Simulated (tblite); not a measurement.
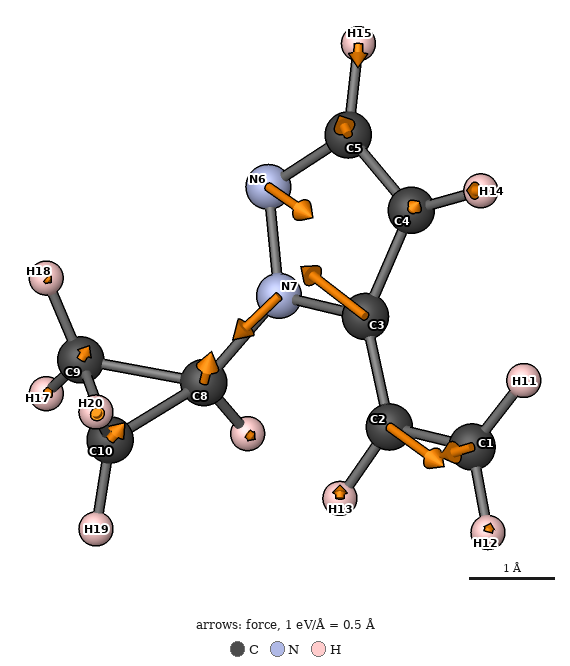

Starting geometry of C$_{8}$H$_{10}$N$_{2}$ with the computed forces as orange arrows. A ball-and-stick model, seen at a tilt.

Theory: GFN2-xTB geometry optimisation, gas phase (tblite 0.8.0). 

What follows when this structure is relaxed?

It isn't relaxed: the largest force vector, on a C atom, is 2.54 eV/Å. The final displacements have little in common with the starting forces (cosine between the two patterns 0.14). The largest move after the best rigid fit is that of an H atom, 0.31 Å. Largest moves by element: H 0.31 Å, N 0.17 Å, C 0.15 Å. Some distances before and after: C–N 1.480 → 1.421 Å, C–C 1.408 → 1.441 Å, C–N 1.392 → 1.362 Å, C–C 1.354 → 1.329 Å. Among the angles between lasting bonds that change: C–C–H 120.8° → 115.6°, N–C–C 122.5° → 118.0°, N–C–C 122.8° → 118.6°. Over 89 geometry steps the energy falls by 23.1 kJ/mol.

Time and hardware: the GFN2-xTB geometry optimisation behind this (20 atoms in its input) needed 0.63 s of wall time on one thread of Arm Neoverse V1, with a peak memory of 0.18 GiB. The host was shared, so the time is rough.
